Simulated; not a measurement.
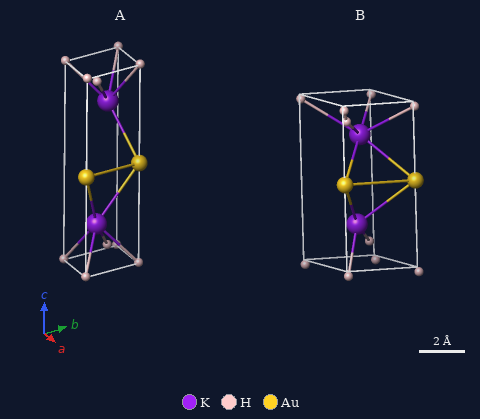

Two geometries of a crystal of K₂H₃Au (built on the Ca2H3Br-164 type type), drawn at one scale. One is the start of a relaxation, the other its converged end. A ball-and-stick model of the cell of the calculation, seen slightly off an axis.

Theory: DFT, PBEsol, plane waves, PAW. Set-up: plane-wave cutoff 420 eV; k-point mesh 6 × 6 × 2; occupations fermi dirac; smearing width 0.05 eV; no spin polarisation; cell and atoms relaxed; force threshold 0.01 eV/Å; at most 120 steps.

### Which geometry has the lower energy?

Structure B is the relaxed one. Case: shaken. The largest move relative to the cell is that of an H atom, 1.05 Å roughly along [3 −3 −1]. Largest moves by element: H 1.05 Å, K 0.42 Å, Au 0.16 Å. Cell: a 3.430 → 3.766 Å (+9.8 %), b 3.470 → 3.765 Å (+8.5 %), c 9.311 → 8.057 Å (−13.5 %), α 90.3° → 99.5°, β 88.4° → 80.4°, γ 119.7° → 90.9°. Volume +15.4 %. Some distances before and after: Au–Au 3.466 → 5.283 Å, K–K 3.466 → 5.283 Å, H–K 4.172 → 2.805 Å, Au–K 4.661 → 3.300 Å. New near contacts form, among them: Au–K (4.66 → 3.30 Å), H–K (4.17 → 2.80 Å). Among the angles between lasting bonds that change: K–H–K 90.9° → 139.6°, K–Au–K 64.5° → 107.8°, K–H–K 89.9° → 133.0°. The space group (tolerance 0.01 Å) goes from P1 (No. 1) to Cm (No. 8). The energy falls by 598 meV per atom in 26 accepted moves (31 points after the start). The largest force component goes from 0.13 to 0.001 eV/Å. The pressure goes from 0.26 to 0.00 GPa. The line search rejected the trial steps at points 20, 22 of the run, counted from 0. The SCF was repeated 3 times at an unchanged geometry on a basis and grid sized afresh for the cell, which shifted the energy by 19.3 meV per atom at most. The run took 2.6 min on 2 threads of Arm Neoverse V1, on a shared host, peak memory 0.42 GiB.

Limits of the set-up: without a dispersion correction the spacing of layers or molecules that only dispersion holds together is unreliable.
